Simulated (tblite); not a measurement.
**Geometry relaxation of Si₁₆P₃₀H₄₈ (part 1 of 3)**

Si₁₆P₃₀H₄₈, computed with GFN2-xTB geometry optimisation, gas phase (tblite 0.8.0).

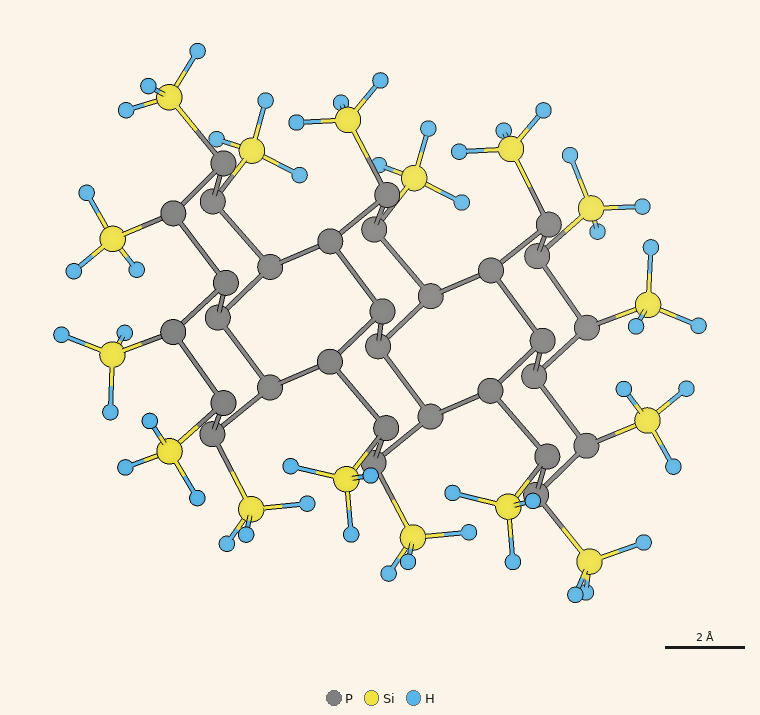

**Figure 1.** The starting structure (ball-and-stick view, seen at a tilt).

## The input
```
{"job": {"kind": "relax", "xc": "GFN2-xTB", "basis": "xTB"}, "charge": 0, "multiplicity": 1}
P     -3.229000    -1.090100     0.309800
P     -3.224300    -1.186500    -4.169400
P     -3.322900    -0.994900     4.828300
P     -3.252400     1.055900    -0.324400
P     -3.342500     0.935800    -4.835300
P     -3.245000     1.138500     4.160700
P      3.263000    -1.032600     0.310100
P      3.248200    -1.121000    -4.179600
P      0.018100    -1.026900     0.412200
P      1.688000    -1.015300     1.887400
P      0.010100    -1.081100    -4.061100
P      1.691900    -1.068000    -2.595500
P     -1.666100    -1.040100     1.887900
P     -1.660000    -1.100800    -2.589600
P      3.329900    -0.950200     4.847700
P      0.000400    -1.032500     4.795200
P      1.642900    -1.056900     6.289700
P     -1.648100    -1.075100     6.278600
P      3.240800     1.108500    -0.310500
P      3.319800     1.003800    -4.859400
P      1.672600     1.059900    -1.888100
P     -0.003500     1.042900    -0.417300
P      1.630200     1.067200    -6.298100
P     -0.016100     1.024300    -4.803700
P     -1.678200     1.029100    -1.888900
P     -1.668100     1.032100    -6.289300
P      3.221800     1.180200     4.191000
P      1.676300     1.105700     2.601500
P     -0.006700     1.082200     4.060700
P     -1.678900     1.083600     2.591400
Si    -4.983100    -1.350900     1.532600
H     -5.420300    -2.763000     1.500800
H     -6.095400    -0.522800     1.012000
H     -4.730300    -0.973600     2.930400
Si    -4.963800    -1.498900    -2.936600
H     -5.356000    -2.921800    -2.967200
H     -6.094800    -0.699400    -3.450800
H     -4.706800    -1.111000    -1.543800
Si    -4.925500    -0.961100     6.309100
H     -6.170000    -0.468500     5.683700
H     -4.551900    -0.063000     7.416700
H     -5.134900    -2.320600     6.835300
Si    -5.001500     1.284600    -1.548500
H     -4.740200     0.902700    -2.937700
H     -5.463100     2.691500    -1.515400
H     -6.104000     0.441500    -1.027700
Si    -4.937100     0.867600    -6.320500
H     -4.966200    -0.458100    -6.948300
H     -4.699500     1.893300    -7.346400
H     -6.227500     1.124100    -5.659800
Si    -4.988900     1.420900     2.934600
H     -4.714400     1.050900     1.538400
H     -5.401400     2.844800     2.966500
H     -6.108700     0.606200     3.436600
Si     5.020900    -1.260000     1.539100
H      5.896200    -0.078500     1.394300
H      5.790600    -2.455000     1.100900
H      4.669100    -1.423300     2.950400
Si     5.003700    -1.387200    -2.957100
H      5.899700    -0.223200    -3.108300
H      5.734200    -2.592700    -3.392100
H      4.646500    -1.543400    -1.548000
Si     4.921800    -0.903400     6.341000
H      6.217600    -0.730300     5.670900
H      4.927200    -2.161200     7.099900
H      4.687300     0.222200     7.261300
Si     1.598000     0.978900     7.068400
H      2.908200     1.609200     6.860400
H      1.298400     0.937000     8.505000
H      0.556600     1.745200     6.376800
Si    -1.627600     0.962900     7.054700
H     -0.596800     1.086300     8.093400
H     -2.940300     1.281800     7.633700
H     -1.338100     1.908600     5.956800
Si     5.005800     1.367500    -1.528900
H      4.683800     1.329100    -2.955700
H      5.977700     0.299700    -1.231600
H      5.637300     2.668300    -1.215300
Si     4.906300     0.960200    -6.356700
H      6.187600     1.281000    -5.708100
H      4.619100     1.954600    -7.400800
H      4.978100    -0.378700    -6.952200
Si     1.612800    -0.983800    -7.053800
H      1.332200    -1.912400    -5.953700
H      2.915500    -1.291100    -7.643300
H      0.569200    -1.113400    -8.087900
Si    -1.610000    -1.010600    -7.053000
H     -1.333700    -0.985300    -8.497200
H     -2.916000    -1.644600    -6.821200
H     -0.564900    -1.768900    -6.357400
Si     4.983500     1.493300     2.989000
H      4.656800     1.454400     1.553000
H      5.975100     0.442700     3.269500
H      5.589400     2.796100     3.302500
```

The first line tells a small driver script what to run in tblite; the rest is the geometry in Å.

Machine: 8 CPU threads, shared host.

Command:
```bash
OMP_NUM_THREADS=8 python <driver script> task.json out
```

## What the program printed
```
step      E/eV     max force
  0   -3486.43426    2.066
  1   -3487.45191    1.059
  2   -3488.12750    0.876
  3   -3488.48019    0.751
  4   -3489.05768    0.867
  5   -3489.61107    0.902
  6   -3490.16514    0.844
  7   -3490.53328    0.578
  8   -3490.76249    0.479
  9   -3490.97242    0.531
 10   -3491.18969    0.598
 11   -3491.38314    0.552
 12   -3491.59838    0.523
 13   -3491.81793    0.449
 14   -3491.95647    0.411
 15   -3492.04364    0.317
 16   -3492.09829    0.225
 17   -3492.13712    0.250
 18   -3492.18820    0.276
 19   -3492.24088    0.280
 20   -3492.28880    0.263
 21   -3492.32537    0.220
 22   -3492.35073    0.178
 23   -3492.36782    0.176
 24   -3492.38191    0.201
 25   -3492.39500    0.173
 26   -3492.40771    0.129
 27   -3492.41942    0.135
 28   -3492.42931    0.131
 29   -3492.43687    0.122
 30   -3492.44312    0.089
 31   -3492.44937    0.087
 32   -3492.45611    0.110
 33   -3492.46360    0.132
 34   -3492.47199    0.115
 35   -3492.48059    0.089
 36   -3492.48832    0.100
 37   -3492.49460    0.100
 38   -3492.50024    0.128
 39   -3492.50610    0.118
 40   -3492.51300    0.092
 41   -3492.52030    0.095
 42   -3492.52625    0.083
 43   -3492.52999    0.064
 44   -3492.53250    0.053
 45   -3492.53467    0.053
 46   -3492.53681    0.061
 47   -3492.53904    0.074
 48   -3492.54154    0.072
 49   -3492.54416    0.070
 50   -3492.54640    0.060
 51   -3492.54799    0.053
 52   -3492.54921    0.041
 53   -3492.55052    0.049
 54   -3492.55220    0.066
 55   -3492.55431    0.080
 56   -3492.55664    0.067
 57   -3492.55869    0.054
 58   -3492.56011    0.042
 59   -3492.56109    0.038
 60   -3492.56202    0.043
 61   -3492.56326    0.056
 62   -3492.56489    0.057
 63   -3492.56662    0.048
 64   -3492.56793    0.042
 65   -3492.56879    0.040
 66   -3492.56952    0.034
 67   -3492.57039    0.040
 68   -3492.57154    0.045
 69   -3492.57295    0.045
 70   -3492.57450    0.052
 71   -3492.57595    0.053
 72   -3492.57716    0.045
 73   -3492.57814    0.038
 74   -3492.57904    0.037
 75   -3492.58001    0.040
 76   -3492.58119    0.048
 77   -3492.58253    0.057
 78   -3492.58383    0.060
 79   -3492.58491    0.046
 80   -3492.58584    0.039
 81   -3492.58688    0.053
 82   -3492.58826    0.061
 83   -3492.59006    0.069
 84   -3492.59200    0.076
 85   -3492.59370    0.058
 86   -3492.59513    0.054
 87   -3492.59641    0.056
 88   -3492.59778    0.067
 89   -3492.59939    0.075
 90   -3492.60093    0.069
 91   -3492.60280    0.063
 92   -3492.60444    0.049
 93   -3492.60541    0.033
 94   -3492.60606    0.033
 95   -3492.60691    0.035
 96   -3492.60781    0.037
 97   -3492.60896    0.053
 98   -3492.61022    0.056
 99   -3492.61153    0.049
100   -3492.61272    0.045
101   -3492.61382    0.043
102   -3492.61493    0.041
103   -3492.61614    0.045
104   -3492.61746    0.056
105   -3492.61870    0.065
106   -3492.61977    0.049
107   -3492.62075    0.043
108   -3492.62180    0.043
109   -3492.62243    0.041
110   -3492.62357    0.040
111   -3492.62464    0.043
112   -3492.62598    0.046
113   -3492.62723    0.049
114   -3492.62834    0.048
115   -3492.62929    0.048
116   -3492.63039    0.042
117   -3492.63189    0.057
118   -3492.63376    0.058
119   -3492.63559    0.062
120   -3492.63664    0.064
121   -3492.63756    0.054
122   -3492.63853    0.040
123   -3492.64009    0.034
124   -3492.64124    0.046
125   -3492.64280    0.058
126   -3492.64406    0.052
127   -3492.64525    0.039
128   -3492.64631    0.034
129   -3492.64750    0.045
130   -3492.64877    0.055
131   -3492.65004    0.047
132   -3492.65123    0.050
133   -3492.65219    0.048
134   -3492.65351    0.053
135   -3492.65494    0.058
136   -3492.65755    0.050
137   -3492.65868    0.045
138   -3492.66006    0.040
139   -3492.66090    0.037
140   -3492.66189    0.046
141   -3492.66303    0.056
142   -3492.66453    0.062
143   -3492.66605    0.048
144   -3492.66734    0.050
145   -3492.66835    0.042
146   -3492.66918    0.053
147   -3492.66996    0.053
148   -3492.67070    0.056
149   -3492.67151    0.061
150   -3492.67246    0.045
151   -3492.67396    0.058
152   -3492.67461    0.051
153   -3492.67546    0.032
154   -3492.67598    0.035
155   -3492.67660    0.047
156   -3492.67723    0.044
157   -3492.67794    0.036
158   -3492.67862    0.035
159   -3492.67923    0.039
160   -3492.67976    0.047
161   -3492.68023    0.036
162   -3492.68064    0.028
163   -3492.68104    0.026
164   -3492.68150    0.031
165   -3492.68206    0.036
166   -3492.68269    0.033
167   -3492.68324    0.030
168   -3492.68363    0.034
169   -3492.68396    0.027
170   -3492.68430    0.028
171   -3492.68473    0.030
172   -3492.68515    0.031
173   -3492.68572    0.038
174   -3492.68632    0.033
175   -3492.68695    0.035
176   -3492.68750    0.027
177   -3492.68799    0.033
178   -3492.68846    0.032
179   -3492.68894    0.030
180   -3492.68945    0.031
181   -3492.68996    0.033
182   -3492.69048    0.031
183   -3492.69104    0.030
184   -3492.69163    0.031
185   -3492.69208    0.051
186   -3492.69257    0.053
187   -3492.69316    0.038
188   -3492.69415    0.037
189   -3492.69468    0.047
190   -3492.69536    0.047
191   -3492.69582    0.034
192   -3492.69630    0.026
193   -3492.69681    0.025
194   -3492.69730    0.028
195   -3492.69766    0.046
196   -3492.69791    0.025
197   -3492.69820    0.033
198   -3492.69852    0.031
199   -3492.69903    0.025
200   -3492.69940    0.027
201   -3492.69988    0.035
202   -3492.70025    0.029
203   -3492.70059    0.033
204   -3492.70090    0.036
205   -3492.70125    0.034
206   -3492.70161    0.025
207   -3492.70192    0.022
208   -3492.70213    0.017
```

Timing: the GFN2-xTB geometry optimisation behind this (94 atoms in its input) needed 3.9 min of wall time on 8 threads of AMD EPYC 9R45, with a peak memory of 0.17 GiB. The machine was shared, so the time is rough.
